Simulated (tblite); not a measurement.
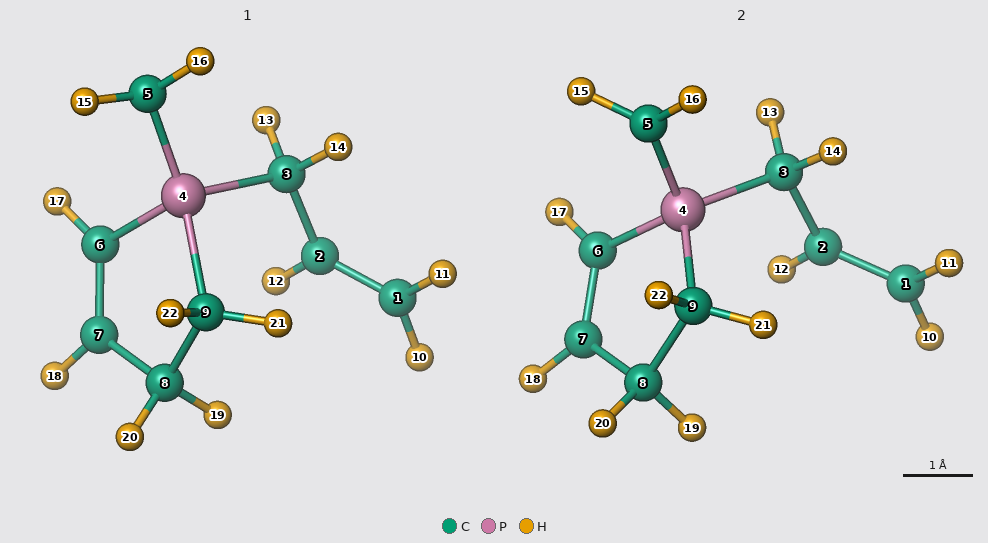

Two geometries of C$_{8}$H$_{13}$P, drawn at one scale. One is the start of a relaxation, the other its converged end. A ball-and-stick model, seen from a free direction.

All numbers below come from GFN2-xTB geometry optimisation, gas phase in tblite. 

Q: Which one is relaxed?

A: Structure 1 is the relaxed one. The energy falls by 1.464 eV in 107 geometry steps. The atom that moves furthest after the best rigid fit is H16 (0.71 Å). Largest moves by element: H 0.71 Å, C 0.50 Å, P 0.34 Å. Near-neighbour distances that change, for instance: P4–C9 1.768 → 1.899 Å, C3–P4 1.748 → 1.848 Å, P4–C6 1.705 → 1.802 Å, P4–C5 1.744 → 1.701 Å. Bond angles that change, for instance: C5–P4–C9 103.5° → 134.5°, C3–P4–C6 119.2° → 106.5°, C3–P4–C9 115.6° → 103.4°. The run took 1.7 s on 1 thread of Arm Neoverse N1, on a shared host.
